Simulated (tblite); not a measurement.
## Run report: C₂H₈O₃Si₂, geometry relaxation

The run: geometry relaxation of C₂H₈O₃Si₂. Method and program: GFN2-xTB geometry optimisation, gas phase (tblite 0.8.0).

It belongs to a series of runs on one base structure; here: H on Si replaced by OSiH3.

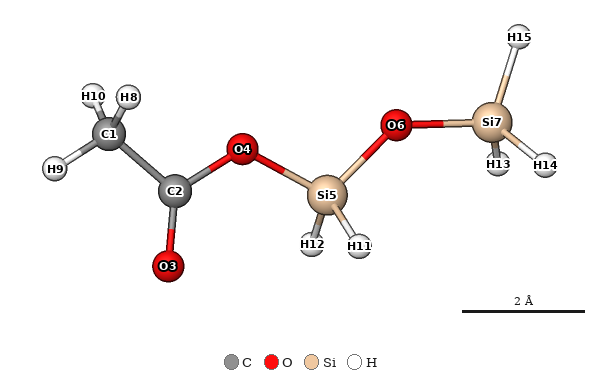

**Figure 1.** The structure as given in the input (ball-and-stick view, seen at a tilt; atoms are numbered from 1 in the order of the input). Bond lengths as drawn: C–C 1.48 Å, C–H 1.09 to 1.10 Å, C–O 1.24 to 1.36 Å, H–Si 1.47 to 1.48 Å and O–Si 1.66 Å.

**Input file**
```
{"job": {"kind": "relax", "xc": "GFN2-xTB", "basis": "xTB"}, "charge": 0, "multiplicity": 1}
C     -3.225900    -0.377300    -0.079100
C     -1.962900    -0.519600     0.685800
O     -1.891200    -0.980700     1.833700
O     -0.916400    -0.080200    -0.057900
Si     0.642800    -0.111300     0.506600
O      1.650500     0.491300    -0.665300
Si     3.272300     0.780400    -0.857100
H     -3.395000     0.683300    -0.314500
H     -4.066200    -0.732300     0.531700
H     -3.192500    -0.976700    -0.985400
H      0.762700     0.735900     1.706900
H      1.050100    -1.504400     0.801900
H      4.015700    -0.494000    -0.711000
H      3.738400     1.731200     0.179900
H      3.513100     1.362600    -2.195200
```

The first line tells a small driver script what to run in tblite; the rest is the geometry in Å.

Machine: 1 CPU thread, shared host.

Command:
```bash
OMP_NUM_THREADS=1 python <driver script> task.json out
```

**The program's output**
```
step      E/eV     max force
  0    -658.28639    3.231
  1    -658.34680    3.674
  2    -658.42598    0.520
  3    -658.44840    0.432
  4    -658.47001    0.372
  5    -658.47873    0.339
  6    -658.50183    0.327
  7    -658.51865    0.411
  8    -658.53544    0.387
  9    -658.54619    0.215
 10    -658.55357    0.229
 11    -658.55868    0.203
 12    -658.56446    0.210
 13    -658.56981    0.198
 14    -658.57369    0.149
 15    -658.57619    0.129
 16    -658.57802    0.103
 17    -658.57965    0.122
 18    -658.58104    0.098
 19    -658.58210    0.068
 20    -658.58283    0.063
 21    -658.58328    0.059
 22    -658.58360    0.050
 23    -658.58394    0.041
 24    -658.58434    0.056
 25    -658.58478    0.067
 26    -658.58518    0.059
 27    -658.58557    0.049
 28    -658.58601    0.060
 29    -658.58652    0.076
 30    -658.58701    0.076
 31    -658.58748    0.061
 32    -658.58804    0.084
 33    -658.58880    0.101
 34    -658.58967    0.091
 35    -658.59045    0.074
 36    -658.59109    0.083
 37    -658.59183    0.105
 38    -658.59307    0.127
 39    -658.59497    0.150
 40    -658.59692    0.148
 41    -658.59857    0.097
 42    -658.59972    0.076
 43    -658.60019    0.050
 44    -658.60047    0.045
 45    -658.60069    0.042
 46    -658.60096    0.042
 47    -658.60112    0.033
 48    -658.60129    0.027
 49    -658.60139    0.030
 50    -658.60153    0.035
 51    -658.60174    0.044
 52    -658.60208    0.047
 53    -658.60248    0.042
 54    -658.60280    0.036
 55    -658.60291    0.076
 56    -658.60310    0.032
 57    -658.60321    0.027
 58    -658.60357    0.022
 59    -658.60371    0.029
 60    -658.60385    0.032
 61    -658.60395    0.028
 62    -658.60409    0.022
 63    -658.60419    0.020
 64    -658.60424    0.012
 65    -658.60425    0.009
```

**Trajectory as extended XYZ (Å, eV, eV/Å), 14 of the 66 frames kept, from step=0 to step=65**
```
15
Properties=species:S:1:pos:R:3:forces:R:3 step=0 energy=-658.28639
C    -3.2259   -0.3773   -0.0791   -0.9600   0.1110   0.2630
C    -1.9629   -0.5196    0.6858    0.8250  -0.7340   1.8700
O    -1.8912   -0.9807    1.8337    0.3220   1.2700  -2.9530
O    -0.9164   -0.0802   -0.0579   -0.1350  -0.4030   0.9570
Si    0.6428   -0.1113    0.5066    0.9180   0.0500  -0.0700
O     1.6505    0.4913   -0.6653   -0.1010  -0.2610   0.6450
Si    3.2723    0.7804   -0.8571   -0.1360  -0.0690   0.1190
H    -3.3950    0.6833   -0.3145    0.1340  -0.4000  -0.1240
H    -4.0662   -0.7323    0.5317    0.2090   0.0980  -0.1180
H    -3.1925   -0.9767   -0.9854    0.1110   0.1980  -0.0960
H     0.7627    0.7359    1.7069   -0.1010  -0.0900  -0.3440
H     1.0501   -1.5044    0.8019   -0.1830   0.3820  -0.2190
H     4.0157   -0.4940   -0.7110   -0.2970   0.2670  -0.0210
H     3.7384    1.7312    0.1799   -0.2430  -0.2380  -0.1910
H     3.5131    1.3626   -2.1952   -0.3640  -0.1820   0.2820
15
Properties=species:S:1:pos:R:3:forces:R:3 step=5 energy=-658.47873
C    -3.2431   -0.3779   -0.0737    0.0970   0.0290   0.0230
C    -1.9442   -0.5144    0.6728    0.2510  -0.0110   0.1100
O    -1.8490   -0.9552    1.7850    0.0610  -0.0010   0.0110
O    -0.8830   -0.0928   -0.0197   -0.0410   0.1130  -0.3170
Si    0.6811   -0.1141    0.5203   -0.0390  -0.0230   0.0950
O     1.6600    0.4789   -0.6294   -0.0900  -0.0170   0.0250
Si    3.2561    0.7747   -0.8470   -0.0050  -0.0090   0.0290
H    -3.3908    0.6670   -0.3303   -0.0340   0.0400  -0.0600
H    -4.0704   -0.7324    0.5395    0.1350   0.0310  -0.0240
H    -3.1871   -0.9557   -0.9905   -0.0130  -0.0070  -0.0920
H     0.7570    0.7386    1.6853    0.0260   0.1870   0.1410
H     1.0415   -1.4887    0.7825    0.0790  -0.2320  -0.0270
H     3.9879   -0.4784   -0.7113   -0.0480  -0.1160   0.0270
H     3.7132    1.7136    0.1699   -0.0810   0.0450   0.1110
H     3.4665    1.3450   -2.1726   -0.2970  -0.0300  -0.0520
15
Properties=species:S:1:pos:R:3:forces:R:3 step=10 energy=-658.55357
C    -3.1999   -0.3678   -0.0817    0.0090   0.0270  -0.0740
C    -1.8812   -0.4933    0.6403   -0.0250  -0.0120   0.0340
O    -1.7564   -0.9323    1.7544   -0.0140   0.0700  -0.1660
O    -0.8420   -0.0710   -0.0715    0.0680   0.0150   0.0170
Si    0.6888   -0.1343    0.5771   -0.0410   0.0160  -0.0310
O     1.6404    0.4614   -0.5842   -0.0110  -0.0020   0.0020
Si    3.2264    0.7627   -0.8235   -0.0820  -0.0110  -0.0070
H    -3.3895    0.6657   -0.3583    0.1130   0.1100   0.0740
H    -4.0136   -0.7235    0.5438    0.0810  -0.0400   0.0650
H    -3.1790   -0.9349   -1.0090    0.1070  -0.0990   0.0130
H     0.7577    0.7941    1.7053   -0.0390  -0.2190  -0.0530
H     1.0548   -1.5379    0.7562   -0.0730   0.1610   0.1140
H     3.9410   -0.5088   -0.6994   -0.0100   0.0570   0.0140
H     3.6557    1.7127    0.2044    0.0000  -0.0520  -0.0410
H     3.2924    1.3152   -2.1728   -0.0830  -0.0190   0.0380
15
Properties=species:S:1:pos:R:3:forces:R:3 step=15 energy=-658.57619
C    -3.1785   -0.3579   -0.0967    0.0320  -0.0250   0.0480
C    -1.8608   -0.4795    0.6163   -0.0120   0.0160  -0.0520
O    -1.7317   -0.9176    1.7281    0.0590  -0.0050   0.0370
O    -0.8277   -0.0554   -0.0985   -0.0340  -0.0010   0.0000
Si    0.6784   -0.1374    0.5807    0.0070   0.0020  -0.0230
O     1.6221    0.4572   -0.5776   -0.0230   0.0180  -0.0680
Si    3.2010    0.7568   -0.8192    0.0140   0.0120  -0.0300
H    -3.3570    0.6869   -0.3491    0.0140  -0.1050  -0.0510
H    -3.9663   -0.7267    0.5551   -0.0220   0.0340  -0.0440
H    -3.1479   -0.9494   -1.0109   -0.0020   0.1110   0.0120
H     0.7465    0.7591    1.7175   -0.0340  -0.0130   0.1240
H     1.0414   -1.5257    0.7882   -0.0260  -0.0720   0.0910
H     3.9255   -0.5059   -0.6913    0.0080   0.0130  -0.0040
H     3.6393    1.7006    0.2067    0.0150  -0.0010  -0.0160
H     3.2114    1.3028   -2.1684    0.0030   0.0150  -0.0250
15
Properties=species:S:1:pos:R:3:forces:R:3 step=20 energy=-658.58283
C    -3.1697   -0.3597   -0.0942   -0.0040   0.0150  -0.0200
C    -1.8524   -0.4772    0.6121    0.0410  -0.0090   0.0340
O    -1.7115   -0.9126    1.7242    0.0090  -0.0120   0.0300
O    -0.8249   -0.0503   -0.1064    0.0180   0.0020  -0.0140
Si    0.6782   -0.1378    0.5816   -0.0010  -0.0110   0.0360
O     1.6109    0.4583   -0.5877    0.0090  -0.0240   0.0580
Si    3.1927    0.7581   -0.8262   -0.0150   0.0050  -0.0160
H    -3.3442    0.6793   -0.3583   -0.0130   0.0600  -0.0020
H    -3.9634   -0.7223    0.5512   -0.0240  -0.0040  -0.0150
H    -3.1378   -0.9349   -1.0149   -0.0010  -0.0450  -0.0360
H     0.7335    0.7350    1.7434   -0.0040  -0.0160  -0.0020
H     1.0271   -1.5290    0.8215   -0.0120   0.0110   0.0080
H     3.9241   -0.5005   -0.6910   -0.0110   0.0120  -0.0210
H     3.6397    1.6970    0.2013   -0.0080   0.0050  -0.0260
H     3.1933    1.3048   -2.1755    0.0170   0.0090  -0.0140
15
Properties=species:S:1:pos:R:3:forces:R:3 step=25 energy=-658.58478
C    -3.1650   -0.3564   -0.0984   -0.0030  -0.0070   0.0030
C    -1.8465   -0.4772    0.6140   -0.0460   0.0030  -0.0230
O    -1.7021   -0.9125    1.7264   -0.0410   0.0160  -0.0500
O    -0.8210   -0.0508   -0.1073    0.0050  -0.0100   0.0320
Si    0.6766   -0.1424    0.5931    0.0020  -0.0100   0.0220
O     1.6122    0.4518   -0.5732    0.0050   0.0010   0.0070
Si    3.1874    0.7605   -0.8337    0.0090   0.0010   0.0010
H    -3.3416    0.6854   -0.3608    0.0320  -0.0370   0.0030
H    -3.9655   -0.7190    0.5401    0.0110   0.0040   0.0020
H    -3.1340   -0.9369   -1.0191    0.0250   0.0330   0.0280
H     0.7279    0.7265    1.7565   -0.0040   0.0070   0.0100
H     1.0197   -1.5329    0.8359   -0.0010  -0.0180   0.0060
H     3.9197   -0.4957   -0.6999    0.0140  -0.0180  -0.0260
H     3.6367    1.6994    0.1904    0.0070   0.0330  -0.0050
H     3.1911    1.3082   -2.1828   -0.0140   0.0020  -0.0110
15
Properties=species:S:1:pos:R:3:forces:R:3 step=30 energy=-658.58701
C    -3.1610   -0.3534   -0.1042    0.0080   0.0090  -0.0200
C    -1.8478   -0.4755    0.6095    0.0180  -0.0110   0.0330
O    -1.7119   -0.9118    1.7219   -0.0100  -0.0280   0.0700
O    -0.8140   -0.0531   -0.1016   -0.0130  -0.0030   0.0140
Si    0.6764   -0.1523    0.6159    0.0060   0.0060  -0.0230
O     1.6179    0.4420   -0.5464    0.0130   0.0030  -0.0010
Si    3.1843    0.7639   -0.8425    0.0100  -0.0030   0.0110
H    -3.3269    0.6881   -0.3654   -0.0210   0.0310  -0.0300
H    -3.9660   -0.7145    0.5291    0.0150   0.0040   0.0010
H    -3.1185   -0.9322   -1.0226   -0.0180  -0.0070  -0.0530
H     0.7191    0.7188    1.7786    0.0000  -0.0040   0.0020
H     1.0100   -1.5461    0.8575    0.0020   0.0030   0.0040
H     3.9191   -0.4942   -0.7251    0.0160   0.0170  -0.0140
H     3.6355    1.7162    0.1703    0.0170   0.0000  -0.0180
H     3.1796    1.3121   -2.1940   -0.0450  -0.0170   0.0240
15
Properties=species:S:1:pos:R:3:forces:R:3 step=35 energy=-658.59045
C    -3.1493   -0.3455   -0.1227    0.0070   0.0000   0.0140
C    -1.8498   -0.4795    0.6186   -0.0210   0.0020  -0.0090
O    -1.7373   -0.9187    1.7335   -0.0250   0.0170  -0.0510
O    -0.8051   -0.0610   -0.0775    0.0180  -0.0100   0.0160
Si    0.6801   -0.1665    0.6481    0.0000  -0.0010   0.0250
O     1.6329    0.4274   -0.5035   -0.0050  -0.0070   0.0010
Si    3.1840    0.7678   -0.8511   -0.0170   0.0050  -0.0170
H    -3.3093    0.6984   -0.3871    0.0090  -0.0320   0.0220
H    -3.9576   -0.7035    0.5084   -0.0370   0.0070  -0.0640
H    -3.1006   -0.9205   -1.0463   -0.0070   0.0100   0.0580
H     0.7058    0.7035    1.8128    0.0250  -0.0070  -0.0050
H     0.9962   -1.5645    0.8934    0.0240   0.0200  -0.0060
H     3.9305   -0.4854   -0.7735    0.0340   0.0210   0.0290
H     3.6451    1.7466    0.1304    0.0380  -0.0280   0.0110
H     3.1301    1.3095   -2.2027   -0.0430   0.0030  -0.0230
15
Properties=species:S:1:pos:R:3:forces:R:3 step=40 energy=-658.59692
C    -3.1231   -0.3250   -0.1599   -0.0930  -0.0090  -0.0390
C    -1.8585   -0.4841    0.6292   -0.0230  -0.0190   0.0280
O    -1.8089   -0.9305    1.7447    0.0540  -0.0080   0.0400
O    -0.7767   -0.0828   -0.0198   -0.0760   0.0060  -0.0230
Si    0.6914   -0.1989    0.7338    0.0110   0.0050  -0.0270
O     1.6682    0.3877   -0.3994    0.0450   0.0110  -0.0020
Si    3.1696    0.7798   -0.8834   -0.0150   0.0080  -0.0370
H    -3.2618    0.7179   -0.4249    0.0190   0.0950  -0.0150
H    -3.9678   -0.6751    0.4221   -0.0540  -0.0020   0.0800
H    -3.0588   -0.8979   -1.0781    0.0730  -0.0520  -0.1180
H     0.6957    0.6670    1.8968    0.0410   0.0480   0.0580
H     0.9856   -1.5982    0.9756    0.0590  -0.0600   0.0130
H     3.9768   -0.4407   -0.8632   -0.0170   0.0400   0.0260
H     3.6917    1.7875    0.0407   -0.0130  -0.0520  -0.0130
H     2.9721    1.3013   -2.2332   -0.0120  -0.0110   0.0280
15
Properties=species:S:1:pos:R:3:forces:R:3 step=45 energy=-658.60069
C    -3.1223   -0.3195   -0.1766    0.0210  -0.0060   0.0160
C    -1.8673   -0.4874    0.6340    0.0180  -0.0070   0.0210
O    -1.8280   -0.9344    1.7500   -0.0250   0.0010  -0.0110
O    -0.7745   -0.0899   -0.0010    0.0010   0.0040   0.0000
Si    0.6945   -0.2093    0.7606   -0.0110  -0.0020  -0.0020
O     1.6831    0.3753   -0.3641    0.0050   0.0000   0.0110
Si    3.1628    0.7840   -0.8973   -0.0410  -0.0090   0.0040
H    -3.2439    0.7295   -0.4383    0.0060  -0.0170  -0.0080
H    -3.9769   -0.6638    0.3987   -0.0010   0.0130  -0.0150
H    -3.0371   -0.8928   -1.0973    0.0110   0.0190   0.0020
H     0.7024    0.6614    1.9260    0.0200  -0.0140  -0.0200
H     0.9945   -1.6122    0.9999    0.0170   0.0240   0.0000
H     3.9920   -0.4196   -0.8859   -0.0130  -0.0040  -0.0010
H     3.7071    1.7911    0.0119   -0.0170  -0.0010  -0.0020
H     2.9093    1.2957   -2.2398    0.0090   0.0010   0.0040
15
Properties=species:S:1:pos:R:3:forces:R:3 step=50 energy=-658.60153
C    -3.1091   -0.3127   -0.1907    0.0010   0.0090  -0.0070
C    -1.8679   -0.4893    0.6386   -0.0230   0.0020  -0.0050
O    -1.8491   -0.9384    1.7539    0.0050   0.0030  -0.0090
O    -0.7657   -0.0957    0.0173    0.0010  -0.0150   0.0310
Si    0.6951   -0.2226    0.7915    0.0150   0.0030   0.0040
O     1.6963    0.3603   -0.3204   -0.0070   0.0080  -0.0330
Si    3.1474    0.7861   -0.9085    0.0170   0.0050  -0.0040
H    -3.2213    0.7366   -0.4546    0.0140   0.0020   0.0050
H    -3.9760   -0.6500    0.3702    0.0060  -0.0040  -0.0230
H    -3.0115   -0.8815   -1.1131    0.0010  -0.0020   0.0190
H     0.7050    0.6484    1.9545    0.0020   0.0030   0.0110
H     0.9973   -1.6237    1.0305    0.0040  -0.0070   0.0030
H     3.9934   -0.4059   -0.9199   -0.0170  -0.0090  -0.0010
H     3.7069    1.8047   -0.0221   -0.0160   0.0050   0.0050
H     2.8549    1.2917   -2.2459   -0.0040  -0.0040   0.0060
15
Properties=species:S:1:pos:R:3:forces:R:3 step=55 energy=-658.60291
C    -3.0819   -0.2944   -0.2195    0.0080  -0.0120  -0.0120
C    -1.8740   -0.4935    0.6525    0.0190  -0.0060  -0.0060
O    -1.8960   -0.9493    1.7639   -0.0240  -0.0160   0.0450
O    -0.7475   -0.1134    0.0671    0.0220   0.0110  -0.0120
Si    0.7099   -0.2427    0.8444    0.0000  -0.0030   0.0130
O     1.7104    0.3402   -0.2676   -0.0700  -0.0230   0.0200
Si    3.1193    0.7901   -0.9290    0.0330   0.0090  -0.0040
H    -3.1661    0.7571   -0.4844   -0.0070  -0.0030   0.0100
H    -3.9743   -0.6267    0.3014   -0.0100   0.0250   0.0170
H    -2.9571   -0.8636   -1.1371    0.0160  -0.0060  -0.0320
H     0.7201    0.6257    2.0101    0.0010   0.0050  -0.0020
H     1.0148   -1.6435    1.0875   -0.0030   0.0040  -0.0090
H     3.9784   -0.3909   -0.9803    0.0050  -0.0020   0.0100
H     3.6882    1.8320   -0.0775    0.0120  -0.0020   0.0130
H     2.7513    1.2808   -2.2507   -0.0010   0.0170  -0.0510
15
Properties=species:S:1:pos:R:3:forces:R:3 step=60 energy=-658.60385
C    -3.0798   -0.2975   -0.2207   -0.0020   0.0130   0.0040
C    -1.8775   -0.4992    0.6599   -0.0100   0.0070  -0.0040
O    -1.9084   -0.9533    1.7719    0.0030  -0.0060   0.0090
O    -0.7493   -0.1171    0.0783   -0.0030  -0.0060   0.0030
Si    0.7143   -0.2394    0.8413   -0.0080  -0.0050   0.0050
O     1.6954    0.3437   -0.2880   -0.0200   0.0040   0.0060
Si    3.1159    0.7913   -0.9309    0.0000  -0.0020   0.0010
H    -3.1609    0.7556   -0.4795    0.0200   0.0060  -0.0220
H    -3.9793   -0.6187    0.2956    0.0100  -0.0300   0.0000
H    -2.9487   -0.8644   -1.1401   -0.0110   0.0140   0.0120
H     0.7323    0.6290    2.0071    0.0060   0.0050  -0.0040
H     1.0265   -1.6385    1.0820    0.0010  -0.0050   0.0000
H     3.9689   -0.3949   -0.9701    0.0050   0.0070   0.0030
H     3.6812    1.8266   -0.0675    0.0020  -0.0080  -0.0030
H     2.7650    1.2848   -2.2583    0.0050   0.0050  -0.0090
15
Properties=species:S:1:pos:R:3:forces:R:3 step=65 energy=-658.60425
C    -3.0864   -0.3006   -0.2120    0.0000   0.0000  -0.0010
C    -1.8805   -0.5007    0.6634    0.0010   0.0010  -0.0010
O    -1.9042   -0.9547    1.7756    0.0000  -0.0010  -0.0010
O    -0.7567   -0.1168    0.0745    0.0020   0.0010   0.0000
Si    0.7133   -0.2320    0.8234    0.0010  -0.0030   0.0010
O     1.6776    0.3549   -0.3194   -0.0060   0.0060   0.0010
Si    3.1188    0.7895   -0.9257    0.0000  -0.0020   0.0010
H    -3.1664    0.7520   -0.4740   -0.0050   0.0000   0.0010
H    -3.9820   -0.6272    0.3074   -0.0010   0.0030   0.0000
H    -2.9590   -0.8669   -1.1318    0.0010  -0.0020   0.0000
H     0.7417    0.6386    1.9874    0.0030   0.0000  -0.0020
H     1.0345   -1.6294    1.0625    0.0000  -0.0030   0.0040
H     3.9641   -0.4025   -0.9456    0.0030   0.0000  -0.0010
H     3.6770    1.8138   -0.0452    0.0000   0.0000  -0.0020
H     2.8037    1.2901   -2.2595    0.0010   0.0000   0.0020
```

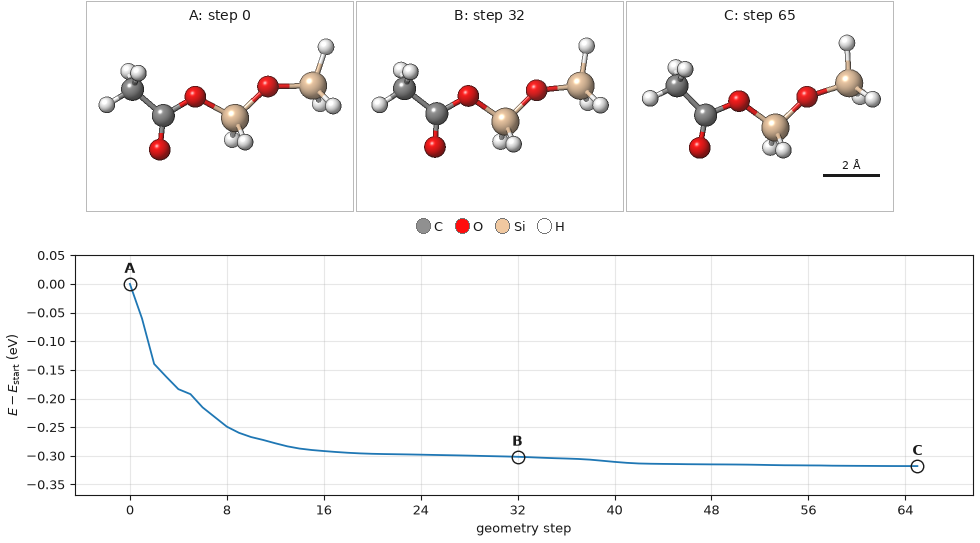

**Figure 2.** Frames of the relaxation (ball-and-stick view, seen at a tilt) above the curves, on which the letters mark them (steps are counted from 0).

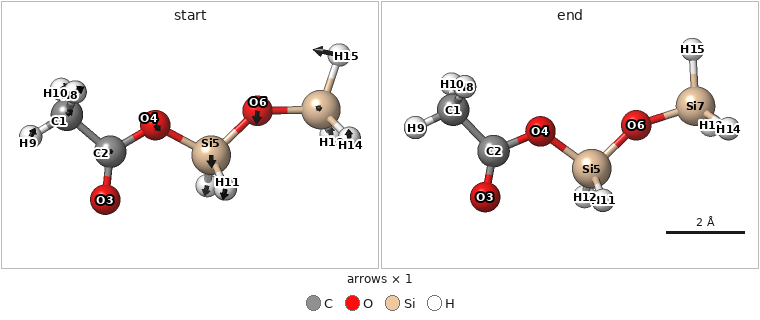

**Figure 3.** Before (left) and after (right) the relaxation, at one scale (ball-and-stick view, seen at a tilt). The black arrows give the displacements, at true length. Over 65 geometry steps the energy falls by 0.318 eV. Largest force component: 3 eV/Å at the start, 0.006 eV/Å at the end. The atom that moves furthest after the best rigid fit is H15 (0.72 Å). By element the largest moves are H 0.72 Å, O 0.37 Å, Si 0.35 Å, C 0.21 Å. Distances before and after: Si5–O6 1.659 → 1.606 Å, C2–O3 1.239 → 1.202 Å, O6–Si7 1.658 → 1.623 Å, C2–O4 1.357 → 1.326 Å. Among the angles that change: Si5–O6–Si7 137.6° → 153.7°, O4–Si5–O6 108.9° → 100.7°, O6–Si7–H15 109.4° → 104.0°. (Atoms are counted from 1 in the order of the input.)

**Results in brief**

- outcome: converged
- total energy: −658.6042 eV
- wall time: 0.72 s
- peak memory: 0.18 GiB

Hardware: one thread of Arm Neoverse N1. The machine was shared with other jobs.
